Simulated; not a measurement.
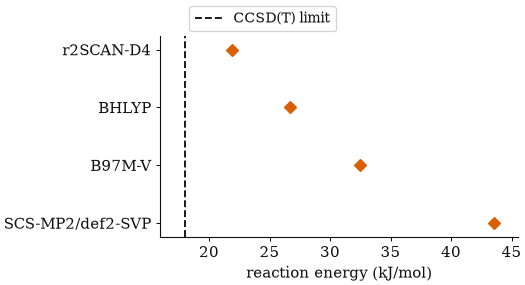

Electronic reaction energy of GaBH₄O (B[O][GaH2]) + GaH₃ ([GaH3]) → Ga₂H₄ ([GaH2][GaH2]) + BH₃O (BO) (SMILES in brackets) at several levels (functionals in def2-TZVPP unless a basis is named), isolated molecules at PBE0-D4 triple-zeta geometries, minima by their frequencies, no zero-point or thermal terms. The line is frozen-core CCSD(T) at the basis limit (MP2 extrapolated from triple and quadruple zeta, plus CCSD(T) less MP2 in a smaller set). No dispersion term is added to BHLYP. The distance of SCS-MP2/def2-SVP to the limit includes basis error. The limit lies 7.0 kJ/mol from CCSD(T)/def2-TZVPP, so the line itself is uncertain by a part of that.

What do zero-point energy and temperature add?

Zero-point change 12.2 kJ/mol; at 298.15 K and 1 bar the CCSD(T) limit plus thermal terms gives an enthalpy of reaction of 29.2 and a free energy of 31.0 kJ/mol (harmonic PBE0-D4 modes, ideal gas).

Give the values.

| level | kJ/mol | less CCSD(T) limit |
| --- | --- | --- |
| r2SCAN-D4 | 21.9 | 3.9 |
| BHLYP | 26.7 | 8.7 |
| B97M-V | 32.5 | 14.5 |
| SCS-MP2/def2-SVP | 43.5 | 25.5 |
| CCSD(T) limit | 18.0 | 0.0 |

Note: no scalar relativity up to krypton; outer-core shells are correlated without core-valence functions, which makes the correlated values less sure.
